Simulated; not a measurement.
## KVSe3 (model cell, started as cubic perovskite with V in the octahedra), mode at Γ of 77.4i cm⁻¹, pattern of space group no. 6: energy from the parent against largest atomic shift, fitted and tested on a withheld row

System: KVSe3 (model cell, started as cubic perovskite with V in the octahedra), mode at Γ of 77.4i cm⁻¹, pattern of space group no. 6, 1 K, 1 V and 3 Se in the cell. Cell as run: a = 4.664, b = 4.664, c = 5.662 Å, angles 90.0, 90.0, 90.0°, 5 atoms. From the study “What KVSe3 in P4mm, a phase reached by a soft mode distorts into”.

Method: DFT PBEsol, scalar-relativistic, plane waves, PAW; PAW set soft_1. Settings shared by all rows: cutoff 420 eV, 8×8×6 k-mesh, Methfessel-Paxton occupations, smearing width 0.2 eV. Each path keeps the symmetry of its pattern, so a lower phase may lie along a pattern not tried. The phonon runs are without spin polarisation, although V often carries a moment. The starting cell was built on a prototype and not taken from a measurement, so the phase need not exist.

Results; the value marked ? is withheld:

```tsv
largest atomic shift (Å)	energy from the parent (meV/atom)
0	0.00
0.04	?
0.08	-1.37
0.14	-3.64
0.22	-7.18
0.32	-4.56
0.45	39.44
```

Choose a law, fit it, and give the withheld energy from the parent (largest atomic shift = 0.04 Å).

**Law.** Measured from the parent, where it is zero, the energy is expanded in even powers of the amplitude, as for a mode whose two signs are alike. In symbols, E = c2 u² + c4 u⁴ + c6 u⁶, with energy from the parent in meV/atom.

**Fit.** Least squares on 5 rows gives c2 = -220.972, c4 = 1380.82 and c6 = 3319.75.

```tsv
largest atomic shift (Å)	computed	fit	computed − fit
0.08	-1.37	-1.357	-0.013
0.14	-3.64	-3.776	0.136
0.22	-7.18	-7.084	-0.096
0.32	-4.56	-4.584	0.024
0.45	39.44	39.442	-0.002
```

The quadratic term is negative, so the parent is unstable along this mode; the fit's minimum lies at u = 0.255 Å, 7.62 meV/atom down.

**Prediction.** At largest atomic shift = 0.04 Å the law predicts -0.350 meV/atom. The computed value is -0.36 meV/atom, 0.010 below the prediction. The row lies between zero, where the law vanishes, and the first fitted row, so this is an interpolation. The miss is smaller than the rms residual of the fit, 0.075.

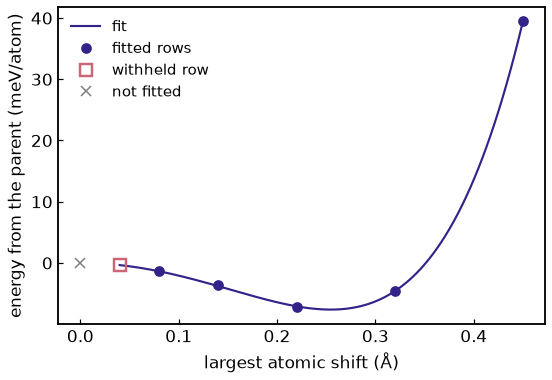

The rows, the fitted law and the withheld row.

Measured cost of this study's runs, whether or not they are used above (PBEsol, KVSe3, cutoff 420 eV), all on 8 threads of Arm Neoverse V2, shared host:

| run | atoms | k-mesh | q-mesh | runs | wall time |
| --- | --- | --- | --- | --- | --- |
| SCF | 5 | 4×4×4 to 8×8×8 | – | 41 | 0.81 to 16 s each |
| cell relaxation | 5 | 8×8×6 to 9×9×9 | – | 8 | 3.6 to 78 s each |
| DFPT phonons | 5 | 8×8×6 to 9×9×9 | various | 5 | 45 s to 3.6 min each |
| SCF | 10 | 8×8×4 | – | 16 | 6 to 27 s each |
| cell relaxation | 10 | 8×4×6 to 8×8×4 | – | 4 | 49 s to 7.8 min each |
| DFPT phonons | 10 | 8×4×6 to 4×8×6 | – | 2 | 7.4 to 11 min each |

[Logs are printed without paths, hosts, clocks, repeated set-up lines and the standing remarks that a program may print on its own settings, such as how far it seeks lower states.]

[Hosts, paths, dates, database ids (printed as entryN), source tags and the programs' standing remarks are cut or masked in the printed files.]
